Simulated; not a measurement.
# Si on Au(111): change of the work function

Aim: the work function of Au(111) at several coverages of Si (fcc site), and the dipole that each adsorbate carries.

Calculated with an electronic-structure code; plane-wave DFT, r2SCAN, built-in PAW, in the first sound run; inputs show where later runs differ.

### 1. Starting point

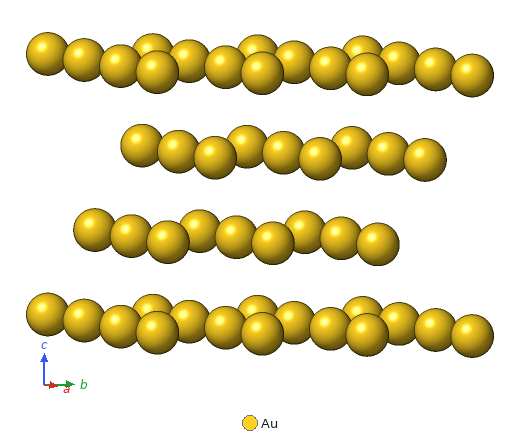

The cell as given, from the side, with the c axis up (gold yellow). 3×3×1 cells are drawn. Some periodic images of atoms are drawn too.

The cell holds 4 atoms: 4 Au. Cell: a = 2.885 Å, b = 2.885 Å, c = 25.067 Å, α = 90.0°, β = 90.0°, γ = 60.0°. Vacuum lies along c.

### 2. The clean slab

The bare slab comes first, as the zero from which every change is counted. The two lowest layers are held at bulk places and the upper ones relax. The dipole correction removes the false field that a one-sided slab makes across the periodic vacuum, so each face gets a flat vacuum level of its own.

File input.yaml:

```yaml
crystal:
  lattice:
    - [2.8849956672, 0.0, 0.0]
    - [1.4424978336, 2.4984795376, 0.0]
    - [0.0, 0.0, 25.0667672949]
  atoms:
    - { symbol: Au, position: [0.0, 0.0, 0.3590411118] }
    - { symbol: Au, position: [0.3333333333, 0.3333333333, 0.4530137039] }
    - { symbol: Au, position: [0.6666666667, 0.6666666667, 0.5469862961] }
    - { symbol: Au, position: [0.0, 0.0, 0.6409588882] }
kpoints:
  mp_grid: { grid: [12, 12, 1] }
hamiltonian:
  xc: r2scan
scf:
  occupations: { method: fermi_dirac, width: 0.1 }
  convergence: { dr2_threshold: 1.0e-08 }
efield:
  axis: 3
  dipole_correction: true
  ramp_position: 0.97
  ramp_width: 0.06
relax:
  f_tol: 0.02
  max_steps: 60
  constraints: [{ sites: [0, 1] }]
output:
  write_potential: true
  write_density: true
  volumetric_format: npy
```

Command:

```bash
$ dft run input.yaml --threads 4 --pin off --max-ram 12288MiB --backend cpu --events-out ev --progress --plain --runs-dir out
```

Numbers of over 12 decimals in the logs are rounded to 6 here.

Output:

```text
Engine: dft, aarch64-unknown-linux-gnu
Pseudopotentials: kind: paw
Pseudopotential: Au, paw, valence charge 19, recommended cutoff 500 eV (meta_gga), Au.paw
Functional definition: r2SCAN
  parameter k0 = 0.174
  parameter k1 = 0.065
  parameter a1 = 4.9479
  exchange = r2scan_x(k0 = k0, k1 = k1, a1 = a1)
  correlation = r2scan_c
Crystal: 4 atoms, lattice volume = 180.684 Å³
Basis set: ecut = 500 eV, 4543 PW (Γ), exchange–correlation on 96×96×768 points (64 copies of the dense FFT grid, shifted against one another)
Bands: 46, of which v1, the nominal top of the filled ones, is band 38 counted from 1 (37 counted from 0)
Symmetry: 6 space group operations
k-points: 19 of 144 (time reversal used)
Non-local potential: Au, projectors of the file, l = 0: 3, l = 1: 2, l = 2: 2, l = 3: 1
PAW form: soft (Blöchl's): semilocal exchange-correlation on the pseudo side does not see the compensation charge
PAW frozen core: Au, regenerated for the run's functional (the file was generated under x = pbe(κ = 0.804, μ = 0.219515), c = pbe(β = 0.066725))
PAW one-centre angular grid: Au, 590 points (default); XC on 160 Gauss nodes
Initial density: superposition of atomic densities (neutral atoms: chi_scale 0, normalization atom), corrected by the library's trained network
Initial wavefunctions: pseudopotential atomic-orbital guess
Functional: x = r2scan, c = r2scan; τ floored in thin density (d = 2e-4 eV/Å³)
SCF iter   1: F=—  HF=-52653.260472 eV  |F-HF|=—  |Δ(HF+E_count)|=         —  Δρ=9.17e-3  dr2=2.38e-1  dr2_τ=1.41e-2  ethr=1.77e-3  p=0.000 e·Å  D=1.01e-13 V/Å  ΔV_dip=-0.00 eV  dr2_dipole=2.14e-7  V_vac-E_F(+/−)=4.91/4.91 eV  ⟨swp⟩=8.6  Hψ=3838  notcnv=0  defer=9
efield: sawtooth ramp at fractional position 0.9700 (set: `efield.ramp_position`, or a place that a band, a saddle search or an elastic batch's reference lends), width 0.0600; the density the first Hamiltonian is built on has a dipole p = 0.000 e·Å; the dipole correction subtracts the counter field D = 1.01e-13 V/Å, which shifts the + side's vacuum level by -0.00 eV against the − side's; the planar-averaged density in the ramp window peaks in size at 1.8e-5 e/Å³
preconditioner: auto → LDOS  [metal: Δε(μ)=0.112 eV  Ē_g=9.709 eV  σ=0.100 eV  W_gap=0.27  n_scr=18 (ndim 8)  ℏωp=18.3 eV  f_vac=0.579  D(μ)=1.59/eV (n_scr^D=10)  β→1.0]
SCF iter   2: F=—  HF=-52653.286703 eV  |F-HF|=—  |Δ(HF+E_count)|=   2.62e-2  Δρ=9.66e-3  dr2=1.57e-1  dr2_τ=2.08e-2  ethr=3.13e-4  p=0.000 e·Å  D=2.04e-5 V/Å  ΔV_dip=-0.00 eV  dr2_dipole=2.04e-7  V_vac-E_F(+/−)=5.03/5.03 eV  ⟨swp⟩=2.9  Hψ=1988  notcnv=0  defer=33
SCF iter   3: F=—  HF=-52653.242300 eV  |F-HF|=—  |Δ(HF+E_count)|=   4.44e-2  Δρ=7.56e-4  dr2=4.47e-3  dr2_τ=2.14e-4  ethr=2.06e-4  p=0.000 e·Å  D=6.77e-6 V/Å  ΔV_dip=-0.00 eV  dr2_dipole=4.06e-8  V_vac-E_F(+/−)=5.06/5.06 eV  ⟨swp⟩=2.6  Hψ=1691  notcnv=0  defer=33
SCF iter   4: F=—  HF=-52653.242862 eV  |F-HF|=—  |Δ(HF+E_count)|=   5.62e-4  Δρ=4.21e-4  dr2=1.02e-3  dr2_τ=5.65e-5  ethr=5.88e-6  p=-0.000 e·Å  D=-3.36e-6 V/Å  ΔV_dip=0.00 eV  dr2_dipole=4.21e-9  V_vac-E_F(+/−)=5.11/5.11 eV  ⟨swp⟩=2.3  Hψ=1504  notcnv=0  defer=33
SCF iter   5: F=—  HF=-52653.242659 eV  |F-HF|=—  |Δ(HF+E_count)|=   2.03e-4  Δρ=1.60e-4  dr2=4.20e-5  dr2_τ=4.58e-6  ethr=1.34e-6  p=-0.000 e·Å  D=-8.56e-7 V/Å  ΔV_dip=0.00 eV  dr2_dipole=2.45e-10  V_vac-E_F(+/−)=5.10/5.10 eV  ⟨swp⟩=2.0  Hψ=1268  notcnv=0  defer=33
SCF iter   6: F=—  HF=-52653.242693 eV  |F-HF|=—  |Δ(HF+E_count)|=   3.44e-5  Δρ=3.20e-5  dr2=2.47e-6  dr2_τ=1.78e-7  ethr=5.53e-8  p=0.000 e·Å  D=7.71e-7 V/Å  ΔV_dip=-0.00 eV  dr2_dipole=2.15e-10  V_vac-E_F(+/−)=5.10/5.10 eV  ⟨swp⟩=2.8  Hψ=1456  notcnv=0  defer=33
SCF iter   7: F=—  HF=-52653.242688 eV  |F-HF|=—  |Δ(HF+E_count)|=   5.53e-6  Δρ=1.14e-5  dr2=1.88e-7  dr2_τ=4.36e-8  ethr=3.26e-9  p=-0.000 e·Å  D=-2.13e-7 V/Å  ΔV_dip=0.00 eV  dr2_dipole=6.43e-12  V_vac-E_F(+/−)=5.10/5.10 eV  ⟨swp⟩=2.2  Hψ=1498  notcnv=0  defer=33
SCF iter   8: F=—  HF=-52653.242688 eV  |F-HF|=—  |Δ(HF+E_count)|=   1.03e-7  Δρ=3.87e-6  dr2=1.81e-8  dr2_τ=2.31e-9  ethr=2.47e-10  p=0.000 e·Å  D=4.00e-8 V/Å  ΔV_dip=-0.00 eV  dr2_dipole=3.08e-13  V_vac-E_F(+/−)=5.10/5.10 eV  ⟨swp⟩=3.4  Hψ=1903  notcnv=0  defer=33
SCF iter   9: F=-52653.242688 eV  HF=-52653.242688 eV  |F-HF|=8.15e-10  |Δ(HF+E_count)|=   2.70e-8  Δρ=9.29e-7  dr2=2.31e-9  dr2_τ=2.06e-10  ethr=1.32e-11  p=0.000 e·Å  D=3.99e-8 V/Å  ΔV_dip=-0.00 eV  dr2_dipole=4.69e-13  V_vac-E_F(+/−)=5.10/5.10 eV  ⟨swp⟩=9.8  Hψ=5934  notcnv=0
SCF 1 converged in 9 iterations: F = -52653.242688 eV  dr2 = 2.31e-9
  greatest PAW one-centre occupation: 1.003 electrons in one spin orbital (limit 2), on the Au atom at site 3 (counted from 0), in its partial waves of l = 0
relax step   1: F+E_penalty+E_count = -52653.24268801 eV  Δ(F+E_penalty+E_count) = +0.000e0 eV  max|allowed force component| = 2.853e-1 eV/Å  Δτ_max = 0.0000 Å  (9 SCF iters, accepted)
Initial density: handed on by an earlier stage of this run
Initial wavefunctions: those handed on with the density
iter 1 solved again at ethr=1.00e-4 eV; its pass at ethr=3.10e-3 eV (dr2=7.63e-2 eV) is discarded
SCF iter   1: F=—  HF=-52652.612881 eV  |F-HF|=—  |Δ(HF+E_count)|=         —  Δρ=4.27e-3  dr2=7.69e-2  dr2_τ=6.44e0  ethr=1.00e-4  p=0.000 e·Å  D=6.23e-6 V/Å  ΔV_dip=-0.00 eV  dr2_dipole=1.75e-2  V_vac-E_F(+/−)=5.11/5.11 eV  ⟨swp⟩=2.0  Hψ=3837  notcnv=0  defer=21
efield: sawtooth ramp at fractional position 0.9700 (set: `efield.ramp_position`, or a place that a band, a saddle search or an elastic batch's reference lends), width 0.0600; the density the first Hamiltonian is built on has a dipole p = 0.000 e·Å; the dipole correction subtracts the counter field D = 6.23e-6 V/Å, which shifts the + side's vacuum level by -0.00 eV against the − side's; the planar-averaged density in the ramp window peaks in size at 2.3e-5 e/Å³
preconditioner: auto → LDOS  [metal: Δε(μ)=0.092 eV  Ē_g=9.522 eV  σ=0.100 eV  W_gap=0.22  n_scr=18 (ndim 8)  ℏωp=18.3 eV  f_vac=0.573  D(μ)=1.90/eV (n_scr^D=10)  β→1.0]
SCF iter   2: F=—  HF=-52653.284320 eV  |F-HF|=—  |Δ(HF+E_count)|=   6.71e-1  Δρ=6.21e-3  dr2=1.68e-1  dr2_τ=2.76e-3  ethr=1.00e-4  p=-0.017 e·Å  D=-1.70e-2 V/Å  ΔV_dip=0.43 eV  dr2_dipole=5.04e-3  V_vac-E_F(+/−)=5.53/5.10 eV  ⟨swp⟩=3.0  Hψ=2116  notcnv=0  defer=21
SCF iter   3: F=—  HF=-52653.259976 eV  |F-HF|=—  |Δ(HF+E_count)|=   2.43e-2  Δρ=4.02e-3  dr2=5.36e-2  dr2_τ=9.03e-4  ethr=1.00e-4  p=-0.012 e·Å  D=-1.17e-2 V/Å  ΔV_dip=0.29 eV  dr2_dipole=8.71e-4  V_vac-E_F(+/−)=5.40/5.11 eV  ⟨swp⟩=2.0  Hψ=1201  notcnv=0  defer=26
[...]
SCF iter   7: F=—  HF=-52653.256324 eV  |F-HF|=—  |Δ(HF+E_count)|=   2.36e-6  Δρ=2.14e-5  dr2=5.99e-6  dr2_τ=6.01e-8  ethr=2.09e-7  p=-0.002 e·Å  D=-1.68e-3 V/Å  ΔV_dip=0.04 eV  dr2_dipole=2.44e-6  V_vac-E_F(+/−)=5.14/5.10 eV  ⟨swp⟩=1.8  Hψ=991  notcnv=0  defer=32
SCF iter   8: F=—  HF=-52653.256312 eV  |F-HF|=—  |Δ(HF+E_count)|=   1.23e-5  Δρ=6.53e-6  dr2=3.75e-7  dr2_τ=3.78e-9  ethr=7.88e-9  p=-0.002 e·Å  D=-1.81e-3 V/Å  ΔV_dip=0.05 eV  dr2_dipole=1.08e-7  V_vac-E_F(+/−)=5.14/5.10 eV  ⟨swp⟩=2.0  Hψ=1344  notcnv=0  defer=32
SCF iter   9: F=—  HF=-52653.256312 eV  |F-HF|=—  |Δ(HF+E_count)|=   4.00e-8  Δρ=2.35e-6  dr2=5.37e-8  dr2_τ=7.02e-10  ethr=4.94e-10  p=-0.002 e·Å  D=-1.80e-3 V/Å  ΔV_dip=0.05 eV  dr2_dipole=1.57e-8  V_vac-E_F(+/−)=5.14/5.10 eV  ⟨swp⟩=2.3  Hψ=1258  notcnv=0  defer=32
SCF iter  10: F=-52653.256312 eV  HF=-52653.256312 eV  |F-HF|=3.57e-10  |Δ(HF+E_count)|=   3.83e-9  Δρ=6.47e-7  dr2=1.52e-9  dr2_τ=9.82e-11  ethr=1.32e-11  p=-0.002 e·Å  D=-1.79e-3 V/Å  ΔV_dip=0.04 eV  dr2_dipole=5.00e-11  V_vac-E_F(+/−)=5.14/5.10 eV  ⟨swp⟩=9.9  Hψ=5972  notcnv=0
SCF 3 converged in 10 iterations: F = -52653.256312 eV  dr2 = 1.52e-9
relax step   3: F+E_penalty+E_count = -52653.25631191 eV  Δ(F+E_penalty+E_count) = -4.277e-3 eV  max|allowed force component| = 3.726e-3 eV/Å  Δτ_max = 0.0704 Å  (10 SCF iters, accepted)
NSCF: frozen V_eff on 19 k-points
the band table was solved once a step of the walk had ended and its energy, with any forces and stress, was formed, with the checks that follow a solve (4942 applications of the Hamiltonian). They found nothing against the state; the energy, forces and stress were not computed again (output.eigenvalues in the input reference)
iter 1 solved again at ethr=2.02e-12 eV; its pass at ethr=3.10e-3 eV (dr2=1.53e-9 eV) is discarded
SCF iter   1: F=—  HF=-52653.256312 eV  |F-HF|=—  |Δ(HF+E_count)|=         —  Δρ=6.47e-7  dr2=1.52e-9  dr2_τ=9.82e-11  ethr=2.02e-12  p=-0.002 e·Å  D=-1.79e-3 V/Å  ΔV_dip=0.04 eV  dr2_dipole=5.00e-11  V_vac-E_F(+/−)=5.14/5.10 eV  ⟨swp⟩=1.8  Hψ=3533  notcnv=0
efield: sawtooth ramp at fractional position 0.9700 (kept from the solve that this one continues, or follows in the run), width 0.0600; the density the first Hamiltonian is built on has a dipole p = -0.002 e·Å; the dipole correction subtracts the counter field D = -1.79e-3 V/Å, which shifts the + side's vacuum level by +0.04 eV against the − side's; the planar-averaged density in the ramp window peaks in size at 2.0e-5 e/Å³
preconditioner: auto → LDOS  [metal: Δε(μ)=0.094 eV  Ē_g=9.584 eV  σ=0.100 eV  W_gap=0.23  n_scr=18 (ndim 8)  ℏωp=18.3 eV  f_vac=0.575  D(μ)=1.81/eV (n_scr^D=10)  β→1.0]
iter 2 met the thresholds in force, and the SCF goes on: an eigenvalue changes by 6.60 meV, over its tolerance of 3.16 meV (output.eigenvalues, Limitations)
SCF iter   2: F=-52653.256312 eV  HF=-52653.256312 eV  |F-HF|=2.44e-9  |Δ(HF+E_count)|=  6.69e-10  Δρ=6.73e-7  dr2=3.27e-9  dr2_τ=1.08e-10  ethr=2.00e-12  p=-0.002 e·Å  D=-1.80e-3 V/Å  ΔV_dip=0.04 eV  dr2_dipole=1.28e-10  V_vac-E_F(+/−)=5.14/5.10 eV  ⟨swp⟩=9.1  Hψ=5610  notcnv=0
iter 3 met the thresholds in force, and the SCF goes on: an eigenvalue changes by 5.28 meV, over its tolerance of 3.16 meV (output.eigenvalues, Limitations)
SCF iter   3: F=-52653.256312 eV  HF=-52653.256312 eV  |F-HF|=3.42e-10  |Δ(HF+E_count)|=  3.49e-10  Δρ=1.01e-7  dr2=7.31e-11  dr2_τ=1.15e-12  ethr=2.00e-12  p=-0.002 e·Å  D=-1.79e-3 V/Å  ΔV_dip=0.04 eV  dr2_dipole=2.52e-11  V_vac-E_F(+/−)=5.14/5.10 eV  ⟨swp⟩=7.0  Hψ=5449  notcnv=0
Mixer restart at iter 3: flushing history
SCF iter   4: F=-52653.256312 eV  HF=-52653.256312 eV  |F-HF|=1.02e-7  |Δ(HF+E_count)|=   3.09e-9  Δρ=9.78e-7  dr2=6.86e-8  dr2_τ=2.26e-10  ethr=1.00e-12  p=-0.002 e·Å  D=-1.79e-3 V/Å  ΔV_dip=0.04 eV  dr2_dipole=3.40e-8  V_vac-E_F(+/−)=5.14/5.10 eV  ⟨swp⟩=2.2  Hψ=1242  notcnv=0  κ⁻¹=1.0e0(r=1)
SCF iter   5: F=-52653.256312 eV  HF=-52653.256312 eV  |F-HF|=7.86e-10  |Δ(HF+E_count)|=   2.71e-9  Δρ=1.73e-7  dr2=8.04e-10  dr2_τ=7.00e-12  ethr=1.00e-12  p=-0.002 e·Å  D=-1.79e-3 V/Å  ΔV_dip=0.04 eV  dr2_dipole=6.99e-11  V_vac-E_F(+/−)=5.14/5.10 eV  ⟨swp⟩=7.1  Hψ=5368  notcnv=0
SCF 4 converged in 5 iterations: F = -52653.256312 eV  dr2 = 8.04e-10
NSCF: frozen V_eff on 19 k-points
the band table was solved once a step of the walk had ended and its energy, with any forces and stress, was formed, with the checks that follow a solve (3762 applications of the Hamiltonian). They found nothing against the state; the energy, forces and stress were not computed again (output.eigenvalues in the input reference)
WARN: The output density's exchange-correlation potential varies sharply where the density is thin. Do not read a vacuum level from v_tot or v_xc, or from such a field of the output density. On a cell that repeats whose density bears no net charge and no dipole along the vacuum's axis use v_es (v_loc + v_h of the components); under efield.dipole_correction with no amplitude use v_es + v_field, which holds any externa [...]
SCF converged after 5 iterations
an eigenvalue changed by more than its tolerance at an iteration that met the thresholds in force, so the SCF went on 2 times, its first undamped step at iteration 3: the last check found none over its tolerance
Free energy (F): -52653.256312 eV
Harris-Foulkes:  -52653.256312 eV  (|F-HF|=7.86e-10)
Internal energy: -52653.200588 eV  (E = F + TS)
E sigma→0 (E₀):  -52653.228450 eV
Entropy (-TS):   -0.055724 eV (-13.931 meV/atom)
Fermi energy:    4.527204 eV
Dipole field:    D = -0.001783 V/Å  (p = -0.001780 e·Å, saw-weighted, corrected)
Work function:   Φ+ = 5.1430 eV   Φ− = 5.0983 eV
Levels:          The Fermi level and band energies are counted from a zero that moves with the ramp; work functions are not
--- Per-component energies (eV) ---
  E_band       = -2101.406684
  E_kinetic    = 2420.640107
  E_local      = -125792.777330  (includes V_loc(G=0)·N_el)
  E_nonlocal   = 304.173043
  E_hartree    = 61804.905076
  E_xc         = -870.392557
  E_vxc        = -1224.696848  (∫ρ·V_xc dr)
  E_paw        = -38925.635243  (= ΣΔE_a)
  E_vpaw       = -1502.626994  (= ΣTr[D̂ρ^β])
  E_aug_tail   = 0.002813  (compensation charges beyond the density's cutoff)
  E_vtau       = 84.056450  (kinetic-family band-sum trace: ∫τ·v_τ [+ j·A + Jᵃ·Aᵃ] dr)
  E_efield     = 0.000002  (sawtooth field / dipole correction)
  E_vefield    = 0.005344  (∫n·V_field dr)
  E_ewald      = 48406.588796
  E_core_change = -0.705295  (= ΣΔE_core)
  E_smearing   = -0.055724  (= −TS)
  E_closure    = -0.000000  (closes the sum)
  Σ components = -52653.256312   (vs F -52653.256312, Δ=0.00e0)
--- Forces (eV/Å), atoms counted from 1 ---
  atom   1  Au    -0.00000000     0.00000000    -0.28674984
  atom   2  Au     0.00000000     0.00000000     0.29160451
  atom   3  Au     0.00000000    -0.00000000    -0.00117651
  atom   4  Au     0.00000000    -0.00000000    -0.00367598
  max |Σ_I F_I| component: 2.18e-6 eV/Å
--- Band table (eV; the first three rows and the last of 19) ---
  k-point 0: bands = [... 34 lower, 1.4238, 1.9335, 1.9335, 2.2463, 2.2463, 3.1799, 4.6850, 9.1445, ... 4 higher]
  k-point 1: bands = [... 34 lower, 1.4821, 1.6780, 1.9282, 2.0938, 2.2537, 3.5873, 5.2778, 9.2591, ... 4 higher]
  k-point 2: bands = [... 34 lower, 1.4117, 1.4458, 1.9103, 2.2706, 2.4201, 4.3139, 6.5265, 9.6165, ... 4 higher]
  k-point 18: bands = [... 34 lower, 2.1090, 2.1300, 7.5754, 7.5870, 7.6256, 8.2256, 9.6125, 9.6302, ... 4 higher]
--- Relaxed structure (3 steps of the walk, 3 accepted, 0 SCFs on fresh bases) ---
  F+E_penalty+E_count = -52653.25631191 eV   max|allowed force component| = 3.726e-3 eV/Å
  atoms:
    - { symbol: Au, position: [0.0, 0.0, 0.359041] }
    - { symbol: Au, position: [0.333333, 0.333333, 0.453014] }
    - { symbol: Au, position: [0.666667, 0.666667, 0.548336] }
    - { symbol: Au, position: [7.94413305016923e-18, 0, 0.645900] }
```

Elapsed: 35 s, on 4 threads of Arm Neoverse V1, shared host; peak memory 0.94 GiB; 2.3 min of CPU time.

Step by step:

```
step  energy less that of the first step (eV)  largest force component (eV/Å)
   1                                   0.0000                          0.2853
   2                                  -0.0093                          0.1296
   3                                  -0.0136                          0.0037
```

Forces are held to the 6 operations that the run works with; a distortion that breaks them can't arise in this run.

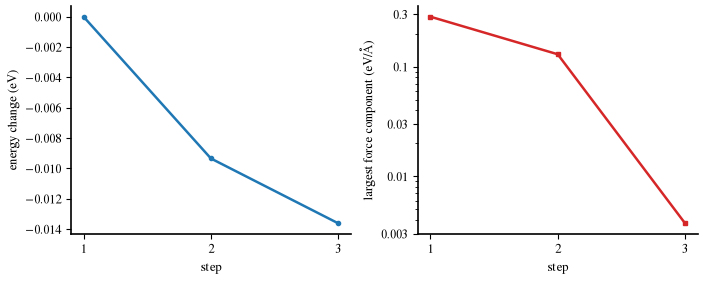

Energy and largest force along the relaxation.

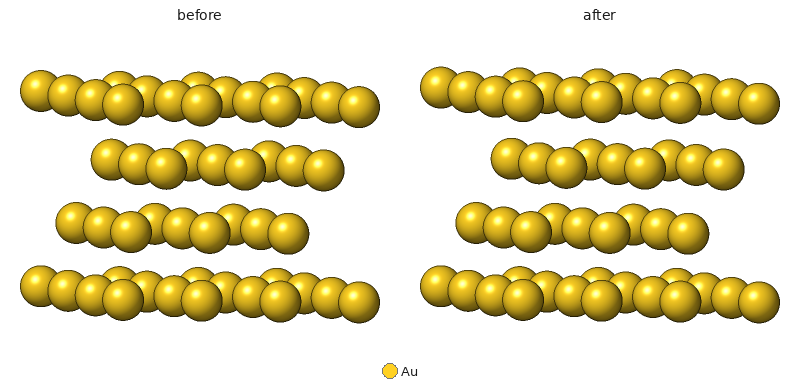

Before and after, at one scale.

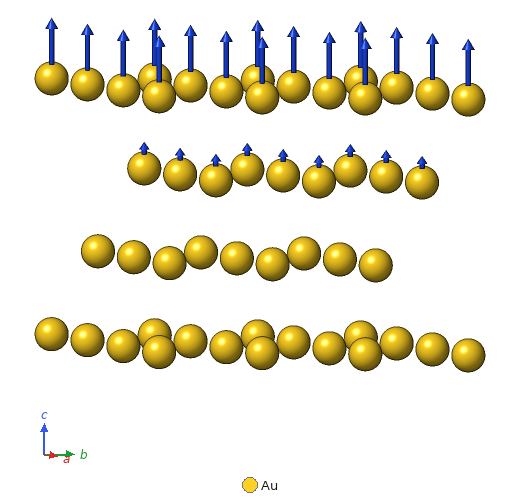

Displacements in the relaxation, exaggerated; the longest in the cell stands for 0.12 Å. 3×3×1 cells are drawn. Some periodic images of atoms are drawn too.

The atoms that moved most (Å):

```
atom     dx     dy     dz  length
 Au4  0.000  0.000  0.124   0.124
 Au3  0.000  0.000  0.034   0.034
```

Numbers from this step:

```yaml
energy_at_zero_smearing: -52653.2284 eV
work_function_upper_face: 5.143 eV
work_function_lower_face: 5.098 eV
dipole_along_the_normal: -0.001780 e·Å
step_between_the_vacuum_levels: 0.04467 eV
```

Running mean over 2.356 Å of the planar mean; the ramp of the sawtooth is left out. Table of electron's electrostatic potential energy less the Fermi level by z:

| z (Å) | electron's electrostatic potential energy less the Fermi level (eV) |
| --- | --- |
| 4 | 5.10 |
| 5 | 5.09 |
| 6 | 5.04 |
| 7 | 4.05 |
| 8 | -3.36 |
| 9 | -8.16 |
| 10 | -8.52 |
| 11 | -8.61 |
| 12 | -8.42 |
| 13 | -8.37 |
| 14 | -8.42 |
| 15 | -7.69 |
| 16 | -8.11 |
| 17 | -4.91 |
| 18 | 3.31 |
| 19 | 5.04 |
| 20 | 5.14 |
| 21 | 5.14 |
| 22 | 5.14 |

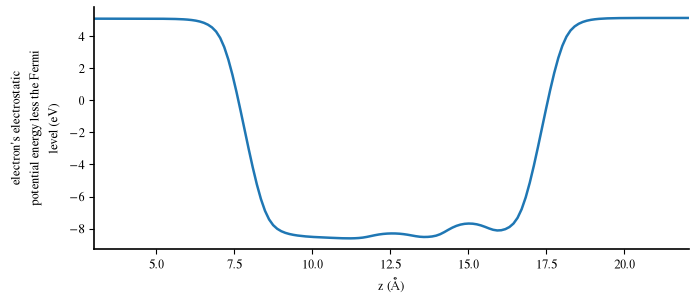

Electron's electrostatic potential energy less the Fermi level against z.

The relaxation took 3 steps and lowered the energy by 0.014 eV; the largest force on the free atoms ends at 0.0037 eV/Å.

The work function of the upper face is 5.14 eV.

(Part 1 of 5 ends here.)

[Logs are printed without paths, hosts, clocks, repeated set-up lines and the standing remarks that a program may print on its own settings, such as how far it seeks lower states.]

[Hosts, paths, dates, database ids (printed as entryN), source tags and the programs' standing remarks are cut or masked in the printed files.]

[Maps of the electrostatic potential energy from the program leave out the sawtooth potential of an applied field or a dipole correction, so their vacuum need not be flat; planar profiles and work functions include it.]
